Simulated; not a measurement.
# LiGe5Pb: one candidate structure, part 3 of 3

Aim: relax LiGe5Pb from this start, ZnPd5Se type (P4/mmm, No. 123), and see where it ends.

DFT PBE, scalar-relativistic, plane waves, PAW. Earlier steps stand in the parts before.

**4. Relaxing cell and atoms**

The input, input.yaml:

```yaml
crystal:
  lattice:
    - [4.1103519911, 0.0, 0.0]
    - [0.0, 4.1103519911, 0.0]
    - [0.0, 0.0, 8.8753280527]
  atoms:
    - { symbol: Li, position: [0.5, 0.5, 0.0] }
    - { symbol: Ge, position: [0.5, 0.0, 0.7682652483] }
    - { symbol: Ge, position: [0.0, 0.5, 0.7682652483] }
    - { symbol: Ge, position: [0.5, 0.0, 0.2317347517] }
    - { symbol: Ge, position: [0.0, 0.5, 0.2317347517] }
    - { symbol: Ge, position: [0.0, 0.0, 0.0] }
    - { symbol: Pb, position: [0.0, 0.0, 0.5] }
basis:
  ecutwfc: 420
kpoints:
  mp_grid: { grid: [10, 10, 4] }
hamiltonian:
  xc: pbe
scf:
  occupations: { method: gaussian, width: 0.1 }
output:
  forces: true
  stress: true
  eigenvalues: true
relax:
  adjacent_minimum: "off"
  f_tol: 0.01
  max_steps: 80
  cell: { stress_tol: 0.05 }
```

Run with:

```
$ dft run input.yaml --threads 1 --pin off --max-ram 2560MiB --backend cpu --events-out ev --progress --plain --runs-dir out
```

The program printed:

```text
Warning: RAYON_NUM_THREADS=1 ignored (pool sized by the plan → 1); use --threads N
Engine: dft, x86_64-unknown-linux-gnu
Pseudopotentials: kind: paw
Pseudopotential: Li, paw, valence charge 3, recommended cutoff 420 eV (normal), Li.paw
Pseudopotential: Ge, paw, valence charge 14, recommended cutoff 420 eV (normal), Ge.paw
Pseudopotential: Pb, paw, valence charge 14, recommended cutoff 420 eV (normal), Pb.paw
Functional definition: PBE
  parameter kappa = 0.804
  parameter beta = 0.06672455060314922
  exchange = pbe_x(kappa = kappa, mu = beta*pi^2/3)
  correlation = pbe_c(beta = beta)
Crystal: 7 atoms, lattice volume = 149.949 Å³
Basis set: ecut = 420 eV, 2941 PW (Γ), exchange–correlation on 60×60×120 points (8 copies of the dense FFT grid, shifted against one another)
Bands: 53, of which v1, the nominal top of the filled ones, is band 44 counted from 1 (43 counted from 0)
Symmetry: 16 space group operations
Space group: P4/mmm (ITA 123), of the structure as read, at distance tolerance 5.3e-5 Å
k-points: 63 of 400
Non-local potential: Li, projectors of the file, l = 0: 3, l = 1: 2, l = 2: 1
Non-local potential: Ge, projectors of the file, l = 0: 2, l = 1: 2, l = 2: 3, l = 3: 1
Non-local potential: Pb, projectors of the file, l = 0: 2, l = 1: 2, l = 2: 2, l = 3: 2
PAW form: soft (Blöchl's): semilocal exchange-correlation on the pseudo side does not see the compensation charge
PAW one-centre angular grid: Li, 110 points (default); XC on 64 Gauss nodes
PAW one-centre angular grid: Ge, 590 points (default); XC on 64 Gauss nodes
PAW one-centre angular grid: Pb, 590 points (default); XC on 64 Gauss nodes
Initial density: superposition of atomic densities (neutral atoms: chi_scale 0, normalization atom), corrected by the library's trained network
Initial wavefunctions: pseudopotential atomic-orbital guess
Functional: x = pbe(κ = 0.804, μ = 0.2195149727645171), c = pbe(β = 0.06672455060314922)
SCF iter   1: F=—  HF=-33585.204633 eV  |F-HF|=—  |Δ(HF+E_count)|=         —  Δρ=1.42e-3  dr2=1.26e-2  ethr=1.77e-3  ⟨swp⟩=6.2  Hψ=12090  notcnv=0  defer=4
preconditioner: auto → LDOS  [metal: Δε(μ)=0.030 eV  Ē_g=20.866 eV  σ=0.100 eV  W_gap=0.17  n_scr=38 (ndim 8)  ℏωp=28.0 eV  f_vac=0.029  D(μ)=4.29/eV (n_scr^D=30)  β→1.0]
SCF iter   2: F=—  HF=-33585.200522 eV  |F-HF|=—  |Δ(HF+E_count)|=   4.11e-3  Δρ=9.50e-4  dr2=1.09e-3  ethr=1.45e-5  ⟨swp⟩=2.0  Hψ=6521  notcnv=0  defer=7
SCF iter   3: F=—  HF=-33585.200185 eV  |F-HF|=—  |Δ(HF+E_count)|=   3.37e-4  Δρ=3.61e-4  dr2=1.84e-4  ethr=1.25e-6  ⟨swp⟩=2.0  Hψ=5839  notcnv=0  defer=7
SCF iter   4: F=—  HF=-33585.200029 eV  |F-HF|=—  |Δ(HF+E_count)|=   1.56e-4  Δρ=9.93e-5  dr2=3.63e-5  ethr=2.12e-7  ⟨swp⟩=2.0  Hψ=5822  notcnv=0  defer=7
SCF iter   5: F=—  HF=-33585.200106 eV  |F-HF|=—  |Δ(HF+E_count)|=   7.64e-5  Δρ=3.00e-5  dr2=1.07e-6  ethr=4.17e-8  ⟨swp⟩=3.0  Hψ=5974  notcnv=0  defer=7
SCF iter   6: F=-33585.200105 eV  HF=-33585.200105 eV  |F-HF|=7.54e-9  |Δ(HF+E_count)|=   4.50e-7  Δρ=6.33e-6  dr2=4.58e-8  ethr=1.15e-10  ⟨swp⟩=7.7  Hψ=15247  notcnv=0
SCF 1 converged in 6 iterations: F = -33585.200105 eV  dr2 = 4.58e-8
relax step   1: F+E_penalty+E_count = -33585.20010511 eV  Δ(F+E_penalty+E_count) = +0.000e0 eV  max|allowed force component| = 9.906e-3 eV/Å  Δτ_max = 0.0000 Å  P = +0.062 GPa  Ω = 149.949 Å³  (6 SCF iters, dr2 threshold 1.00e-7 eV, accepted)
Crystal: 7 atoms, lattice volume = 149.519 Å³
Basis set: ecut = 420 eV, 2935 PW (Γ), exchange–correlation on 60×60×120 points (8 copies of the dense FFT grid, shifted against one another)
Initial density: handed on by an earlier stage of this run
Initial wavefunctions: those handed on with the density
iter 1 solved again at ethr=3.82e-6 eV; its pass at ethr=3.10e-3 eV (dr2=3.32e-3 eV) is discarded
SCF iter   1: F=—  HF=-33585.269916 eV  |F-HF|=—  |Δ(HF+E_count)|=         —  Δρ=1.34e-3  dr2=3.32e-3  ethr=3.82e-6  ⟨swp⟩=1.5  Hψ=17648  notcnv=0
preconditioner: auto → LDOS  [metal: Δε(μ)=0.026 eV  Ē_g=20.861 eV  σ=0.100 eV  W_gap=0.15  n_scr=38 (ndim 8)  ℏωp=28.0 eV  f_vac=0.028  D(μ)=3.23/eV (n_scr^D=16)  β→1.0]
SCF iter   2: F=—  HF=-33585.269394 eV  |F-HF|=—  |Δ(HF+E_count)|=   5.22e-4  Δρ=4.56e-4  dr2=6.76e-4  ethr=3.81e-6  ⟨swp⟩=3.0  Hψ=6058  notcnv=0
SCF iter   3: F=—  HF=-33585.269355 eV  |F-HF|=—  |Δ(HF+E_count)|=   3.94e-5  Δρ=1.77e-4  dr2=9.14e-5  ethr=7.77e-7  ⟨swp⟩=2.3  Hψ=5608  notcnv=0
SCF iter   4: F=—  HF=-33585.269333 eV  |F-HF|=—  |Δ(HF+E_count)|=   2.18e-5  Δρ=6.62e-5  dr2=1.20e-5  ethr=1.05e-7  ⟨swp⟩=2.0  Hψ=5927  notcnv=0
SCF iter   5: F=-33585.269329 eV  HF=-33585.269330 eV  |F-HF|=7.81e-7  |Δ(HF+E_count)|=   2.99e-6  Δρ=1.84e-5  dr2=5.29e-7  ethr=8.05e-10  ⟨swp⟩=4.6  Hψ=14757  notcnv=0
the search or the solves at the SCF's close seem to have found levels that the self-consistency loop had missed (the run counts 1). By its estimate they hold under 1e-12 electrons; where the run keeps them, the occupations were computed again with them
SCF 2 converged in 5 iterations: F = -33585.269329 eV  dr2 = 5.29e-7
relax step   2: F+E_penalty+E_count = -33585.26932897 eV  Δ(F+E_penalty+E_count) = -6.922e-2 eV  max|allowed force component| = 3.171e-2 eV/Å  Δτ_max = 0.0081 Å  P = +0.023 GPa  Ω = 149.519 Å³  energy of the carried Pulay correction = +8.768e-5 eV  (5 SCF iters, dr2 threshold 7.00e-7 eV, accepted)
Crystal: 7 atoms, lattice volume = 148.422 Å³
Basis set: ecut = 420 eV, 2959 PW (Γ), exchange–correlation on 60×60×120 points (8 copies of the dense FFT grid, shifted against one another)
iter 1 solved again at ethr=9.89e-5 eV; its pass at ethr=3.10e-3 eV (dr2=8.60e-2 eV) is discarded
SCF iter   1: F=—  HF=-33585.308645 eV  |F-HF|=—  |Δ(HF+E_count)|=         —  Δρ=4.52e-3  dr2=8.67e-2  ethr=9.89e-5  ⟨swp⟩=1.3  Hψ=16171  notcnv=0  defer=1
preconditioner: auto → LDOS  [metal: Δε(μ)=0.048 eV  Ē_g=20.870 eV  σ=0.100 eV  W_gap=0.27  n_scr=38 (ndim 8)  ℏωp=28.1 eV  f_vac=0.030  D(μ)=2.45/eV (n_scr^D=16)  β→1.0]
SCF iter   2: F=—  HF=-33585.302584 eV  |F-HF|=—  |Δ(HF+E_count)|=   6.06e-3  Δρ=1.57e-3  dr2=2.28e-2  ethr=9.89e-5  ⟨swp⟩=2.1  Hψ=4213  notcnv=0
SCF iter   3: F=—  HF=-33585.299984 eV  |F-HF|=—  |Δ(HF+E_count)|=   2.60e-3  Δρ=3.83e-4  dr2=1.07e-3  ethr=2.62e-5  ⟨swp⟩=2.0  Hψ=3670  notcnv=0
SCF iter   4: F=—  HF=-33585.299858 eV  |F-HF|=—  |Δ(HF+E_count)|=   1.26e-4  Δρ=7.08e-5  dr2=1.40e-5  ethr=1.23e-6  ⟨swp⟩=2.0  Hψ=3727  notcnv=0
SCF iter   5: F=—  HF=-33585.299734 eV  |F-HF|=—  |Δ(HF+E_count)|=   1.24e-4  Δρ=2.05e-5  dr2=6.77e-7  ethr=8.05e-10  ⟨swp⟩=5.3  Hψ=16009  notcnv=0
SCF iter   6: F=-33585.299734 eV  HF=-33585.299734 eV  |F-HF|=1.09e-7  |Δ(HF+E_count)|=   1.67e-7  Δρ=6.89e-6  dr2=7.19e-8  ethr=7.78e-10  ⟨swp⟩=2.2  Hψ=12372  notcnv=0
SCF 3 converged in 6 iterations: F = -33585.299734 eV  dr2 = 7.19e-8
relax step   3: F+E_penalty+E_count = -33585.29973359 eV  Δ(F+E_penalty+E_count) = -3.040e-2 eV  max|allowed force component| = 1.594e-1 eV/Å  Δτ_max = 0.0611 Å  P = +0.589 GPa  Ω = 148.422 Å³  energy of the carried Pulay correction = +2.982e-4 eV  (6 SCF iters, dr2 threshold 7.00e-7 eV, accepted)
[... 11 lines left out ...]
relax step   4: F+E_penalty+E_count = -33585.30232421 eV  Δ(F+E_penalty+E_count) = -2.591e-3 eV  max|allowed force component| = 9.628e-2 eV/Å  Δτ_max = 0.0720 Å  P = -0.779 GPa  Ω = 151.403 Å³  energy of the carried Pulay correction = -1.920e-4 eV  (6 SCF iters, dr2 threshold 7.00e-7 eV, accepted)
[... 9 lines left out ...]
relax step   5: F+E_penalty+E_count = -33585.31728793 eV  Δ(F+E_penalty+E_count) = -1.496e-2 eV  max|allowed force component| = 4.204e-3 eV/Å  Δτ_max = 0.0249 Å  P = +0.053 GPa  Ω = 149.224 Å³  energy of the carried Pulay correction = +1.628e-4 eV  (5 SCF iters, dr2 threshold 7.00e-7 eV, accepted)
[... 11 lines left out ...]
relax step   6: F+E_penalty+E_count = -33585.31734344 eV  Δ(F+E_penalty+E_count) = -5.551e-5 eV  max|allowed force component| = 3.898e-3 eV/Å  Δτ_max = 0.0026 Å  P = -0.064 GPa  Ω = 149.606 Å³  energy of the carried Pulay correction = +9.709e-5 eV  (5 SCF iters, dr2 threshold 2.76e-8 eV, accepted)
[... 9 lines left out ...]
relax step   7: F+E_penalty+E_count = -33585.31747121 eV  Δ(F+E_penalty+E_count) = -1.278e-4 eV  max|allowed force component| = 2.037e-4 eV/Å  Δτ_max = 0.0013 Å  P = -0.002 GPa  Ω = 149.407 Å³  energy of the carried Pulay correction = +1.308e-4 eV  (5 SCF iters, dr2 threshold 1.97e-8 eV, accepted)
[... 13 lines left out ...]
relax step   8: F+E_penalty+E_count = -33585.31848098 eV  Δ(F+E_penalty+E_count) = -1.010e-3 eV  max|allowed force component| = 2.914e-4 eV/Å  Δτ_max = 0.0000 Å  P = +0.022 GPa  Ω = 149.407 Å³  stress off target by 6.72e-2 GPa  SCF on the basis re-selected at this cell (its energy is not comparable with the rows above)  (8 SCF iters)
[... 9 lines left out ...]
relax step   9: F+E_penalty+E_count = -33585.31851223 eV  Δ(F+E_penalty+E_count) = -3.124e-5 eV  max|allowed force component| = 2.252e-5 eV/Å  Δτ_max = 0.0001 Å  P = +0.003 GPa  Ω = 149.461 Å³  energy of the carried Pulay correction = -7.917e-6 eV  (4 SCF iters, dr2 threshold 1.13e-8 eV, accepted)
iter 1 solved again at ethr=1.98e-7 eV; its pass at ethr=3.10e-3 eV (dr2=1.72e-4 eV) is discarded
SCF iter   1: F=—  HF=-33585.318477 eV  |F-HF|=—  |Δ(HF+E_count)|=         —  Δρ=2.25e-6  dr2=6.28e-9  ethr=1.98e-7  ⟨swp⟩=3.0  Hψ=19764  notcnv=0
eigensolver tolerance schedule: the retry pair's looser diagonalisation over-reported the residual by 27382.49 of it (diagonalisation noise at an unbounded share of the residual, at the tolerance the schedule requests for it); recorded, not acted on — ethr = c·dr2/N_el stays at c = 1.0e-1
SCF iter   2: F=—  HF=-33585.318521 eV  |F-HF|=—  |Δ(HF+E_count)|=   4.37e-5  Δρ=2.96e-6  dr2=6.35e-9  ethr=7.22e-12  ⟨swp⟩=3.4  Hψ=8938  notcnv=0
SCF iter   3: F=—  HF=-33585.318521 eV  |F-HF|=—  |Δ(HF+E_count)|=   4.79e-9  Δρ=9.51e-7  dr2=6.97e-10  ethr=7.22e-12  ⟨swp⟩=2.0  Hψ=6011  notcnv=0
SCF iter   4: F=—  HF=-33585.318521 eV  |F-HF|=—  |Δ(HF+E_count)|=  7.42e-10  Δρ=2.63e-7  dr2=8.04e-11  ethr=1.00e-12  ⟨swp⟩=2.0  Hψ=6075  notcnv=0
SCF iter   5: F=-33585.318521 eV  HF=-33585.318521 eV  |F-HF|=1.46e-11  |Δ(HF+E_count)|=  4.37e-11  Δρ=7.98e-8  dr2=1.42e-11  ethr=1.00e-12  ⟨swp⟩=5.4  Hψ=12601  notcnv=0
SCF 10 converged in 5 iterations: F = -33585.318521 eV  dr2 = 1.42e-11
relax step  10: F+E_penalty+E_count = -33585.31852082 eV  Δ(F+E_penalty+E_count) = -8.587e-6 eV  max|allowed force component| = 2.932e-5 eV/Å  Δτ_max = 0.0000 Å  P = +0.003 GPa  Ω = 149.461 Å³  stress off target by 9.32e-3 GPa  SCF on the basis re-selected at this cell (its energy is not comparable with the rows above)  (5 SCF iters)
basis re-selected at this cell: Δ(F+E_penalty+E_count) = -8.587e-6 eV, ΔP = -0.000 GPa vs the last step (what re-selecting the basis moved, of the pressure what is left beyond the Pulay correction that the steps carried, after the strain that the cell walked since its last selection, with what the two solves' SCF thresholds leave and, on support functions, any second-order correction that the steps lacked; it is no measure of the basis error at this ecutwfc). This SCF's stress stands 9.32e-3 GPa from its target on what of the cell is left free (relax.cell.stress_tol is 5.00e-2 GPa) and its largest allowed force component is 2.93e-5 eV/Å (relax.f_tol is 1.00e-2 eV/Å): within both
SCF converged after 5 iterations
Free energy (F): -33585.318521 eV
Harris-Foulkes:  -33585.318521 eV  (|F-HF|=1.46e-11)
Internal energy: -33585.306090 eV  (E = F + TS)
E sigma→0 (E₀):  -33585.312306 eV
Entropy (-TS):   -0.012430 eV (-1.776 meV/atom)
Fermi energy:    9.132386 eV
--- Per-component energies (eV) ---
  E_band       = -826.006584
  E_kinetic    = 860.771894
  E_local      = -13485.121741  (includes V_loc(G=0)·N_el)
  E_nonlocal   = 2394.120264
  E_hartree    = 5877.337722
  E_xc         = -608.710984
  E_vxc        = -467.881665  (∫ρ·V_xc dr)
  E_paw        = -20509.827330  (= ΣΔE_a)
  E_vpaw       = -1882.572378  (= ΣTr[D̂ρ^β])
  E_aug_tail   = 0.001450  (compensation charges beyond the density's cutoff)
  E_ewald      = -8113.877365
  E_smearing   = -0.012430  (= −TS)
  E_closure    = -0.000000  (closes the sum)
  Σ components = -33585.318521   (vs F -33585.318521, Δ=0.00e0)
--- Forces (eV/Å), atoms counted from 1 ---
  atom   1  Li     0.00000000     0.00000000     0.00000000
  atom   2  Ge     0.00000000     0.00000000     0.00002932
  atom   3  Ge     0.00000000     0.00000000     0.00002932
  atom   4  Ge     0.00000000     0.00000000    -0.00002932
  atom   5  Ge     0.00000000     0.00000000    -0.00002932
  atom   6  Ge     0.00000000     0.00000000     0.00000000
  atom   7  Pb    -0.00000000    -0.00000000     0.00000000
  max |Σ_I F_I| component: 5.20e-18 eV/Å
--- Stress (GPa, compression-positive) ---
        0.000292       0.000000       0.000000
        0.000000       0.000292       0.000000
        0.000000       0.000000       0.009315
  P = ⅓ Tr σ = 0.0033 GPa (0.033 kbar)
--- Band table (eV; the first three rows and the last of 63) ---
  k-point 0: bands = ["-37.3330", "-15.5741", "-15.5723", "-15.5404", "-15.5353", "-15.5353", "-15.5112", "-15.4954", "-15.4941", "-15.4820", "-15.4743", "-15.4743", "-15.4741", "-15.4685", "-15.4407", "-15.4407", "-15.4202", "-15.4202", "-15.4097", "-15.4097", "-15.4094", "-15.4033", "-15.3892", "-15.3847", "-15.3295", "-15.3295", "-7.9244", "-7.8934", "-7.8539", "-7.8539", "-7.8265", "-3.1033", "-2.1554", "-0.4110", "2.6519", "5.0113", "5.0569", "5.3064", "6.5035", "6.5035", "7.4839", "7.4839", "9.9725", "10.1573", "10.1573", "10.6362", "10.7795", "12.0478", "12.3393", "12.7884", "12.7884", "13.7620", "15.4038"]
  k-point 1: bands = ["-37.3330", "-15.5741", "-15.5723", "-15.5403", "-15.5352", "-15.5352", "-15.5112", "-15.4953", "-15.4942", "-15.4820", "-15.4745", "-15.4745", "-15.4741", "-15.4685", "-15.4407", "-15.4407", "-15.4202", "-15.4202", "-15.4096", "-15.4096", "-15.4095", "-15.4032", "-15.3892", "-15.3846", "-15.3295", "-15.3295", "-7.9244", "-7.8934", "-7.8539", "-7.8539", "-7.8265", "-3.0330", "-2.3499", "-0.0284", "2.0033", "5.0631", "5.2982", "5.8193", "6.5556", "6.5556", "7.3659", "7.3659", "8.8838", "10.4146", "10.4146", "10.8753", "11.3111", "12.1520", "12.2050", "12.4372", "12.4372", "13.3613", "14.7116"]
  k-point 2: bands = ["-37.3330", "-15.5741", "-15.5723", "-15.5403", "-15.5352", "-15.5352", "-15.5113", "-15.4952", "-15.4943", "-15.4820", "-15.4746", "-15.4746", "-15.4740", "-15.4685", "-15.4406", "-15.4406", "-15.4202", "-15.4202", "-15.4096", "-15.4096", "-15.4096", "-15.4032", "-15.3892", "-15.3846", "-15.3295", "-15.3295", "-7.9244", "-7.8933", "-7.8539", "-7.8539", "-7.8265", "-2.9171", "-2.5649", "0.6102", "1.1953", "5.0698", "5.2896", "6.6225", "6.6225", "7.1169", "7.2394", "7.2394", "7.5257", "10.7577", "10.7577", "11.0003", "11.6974", "11.9435", "12.0121", "12.0121", "12.1920", "13.5927", "13.8356"]
  k-point 62: bands = ["-37.3324", "-15.5273", "-15.5203", "-15.5203", "-15.5200", "-15.5200", "-15.5065", "-15.5065", "-15.4928", "-15.4908", "-15.4762", "-15.4731", "-15.4640", "-15.4536", "-15.4395", "-15.4395", "-15.4347", "-15.4347", "-15.4228", "-15.4091", "-15.4090", "-15.4067", "-15.3875", "-15.3875", "-15.3792", "-15.3792", "-7.8895", "-7.8895", "-7.8768", "-7.8481", "-7.7945", "0.7412", "1.1087", "1.1087", "1.1580", "1.4150", "1.4150", "4.5792", "4.7122", "4.7623", "5.4701", "6.3525", "6.3525", "7.2565", "7.2565", "11.8979", "11.9842", "12.0512", "12.1653", "12.4201", "12.4201", "13.1447", "13.1447"]
--- Relaxed structure (8 steps of the walk, 8 accepted, 2 SCFs on fresh bases) ---
  F+E_penalty+E_count = -33585.31852082 eV   max|allowed force component| = 2.932e-5 eV/Å   (the final SCF, on the basis selected at the relaxed cell)
  cell:  # Å, volume = 149.4606 Å³
    - [3.955980096702493, -1.4900654752472749e-34, 0.0]
    - [-1.4900654752472749e-34, 3.955980096702493, 0.0]
    - [0.0, 0.0, 9.550330761314324]
  atoms:
    - { symbol: Li, position: [0.5, 0.5, 4.537338357240061e-19] }
    - { symbol: Ge, position: [0.5, 4.828061326397449e-35, 0.7690811906547471] }
    - { symbol: Ge, position: [2.6931509158891803e-36, 0.5, 0.7690811906547471] }
    - { symbol: Ge, position: [0.5, 4.974485065513755e-35, 0.2309188093452528] }
    - { symbol: Ge, position: [2.7389083343630245e-36, 0.5, 0.2309188093452528] }
    - { symbol: Ge, position: [-4.681637587281145e-35, 3.712887670449163e-36, 4.537338357240061e-19] }
    - { symbol: Pb, position: [-1.2681341691322843e-35, 1.79107609454766e-36, 0.5] }
```

It took 78 s on 1 thread of AMD EPYC 9R45 (Zen 5), shared host; peak memory 0.72 GiB.

Relaxation path:

| step | E - E(step 1) (eV/cell) | largest force component (eV/Å) | pressure (GPa) | volume (Å³) |
| --- | --- | --- | --- | --- |
| 1 | 0.0000 | 0.0099 | 0.06 | 149.95 |
| 2 | -0.0692 | 0.0317 | 0.02 | 149.52 |
| 3 | -0.0996 | 0.1594 | 0.59 | 148.42 |
| 4 | -0.1022 | 0.0963 | -0.78 | 151.40 |
| 5 | -0.1172 | 0.0042 | 0.05 | 149.22 |
| 6 | -0.1172 | 0.0039 | -0.06 | 149.61 |
| 7 | -0.1174 | 0.0002 | 0.00 | 149.41 |
| 8 | -0.1184 | 0.0003 | 0.02 | 149.41 |
| 9 | -0.1184 | 0.0000 | 0.00 | 149.46 |
| 10 | -0.1184 | 0.0000 | 0.00 | 149.46 |

Step 1 is the start. Steps 8, 10 each repeat the geometry before them on a plane-wave basis chosen anew, so the energy can jump there without any move.

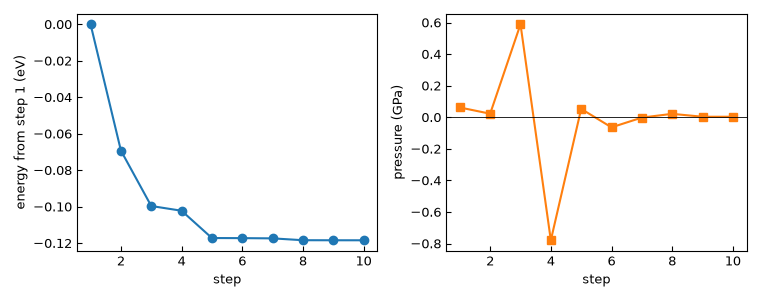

Energy and pressure along the relaxation.

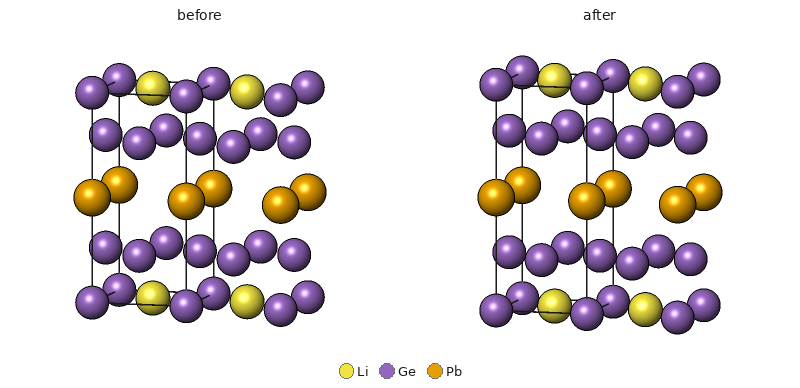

The structure before (left) and after (right) the relaxation, drawn at the same scale.

|  | before | after | change |
| --- | --- | --- | --- |
| a (Å) | 4.110 | 3.956 | -3.8 % |
| b (Å) | 4.110 | 3.956 | -3.8 % |
| c (Å) | 8.875 | 9.550 | +7.6 % |
| volume (Å³/atom) | 21.42 | 21.35 | -0.3 % |
| shortest distance (Å) | 2.906 | 2.797 | -3.8 % |
| space group (0.01 Å) | P4/mmm | P4/mmm | same |

Forces and stress were held to the start's 16 operations: a distortion of lower symmetry was not tested.

**5. Results**

This closing draws on all 3 parts. Changes of volume or cell count from the first structure of part 1.

Formation energies count from the elements, computed with the same settings in runs not shown here.

```
                          quantity                                                                      value
                              cell  a = 3.956 Å, b = 3.956 Å, c = 9.550 Å, α = 90.00°, β = 90.00°, γ = 90.00°
                       space group                                                           P4/mmm (No. 123)
                            volume                                                              21.35 Å³/atom
                   gap on the mesh                                                               none (metal)
formation energy from the elements                                                             +0.099 eV/atom
```

**Reading.** The space group stayed P4/mmm, and from the first guess the volume went from 18.42 to 21.35 Å³/atom. The formation energy of +0.10 eV/atom is positive, so the elements lie lower than this structure; another structure of the compound can lie lower. The runs treat Pb without spin-orbit coupling.
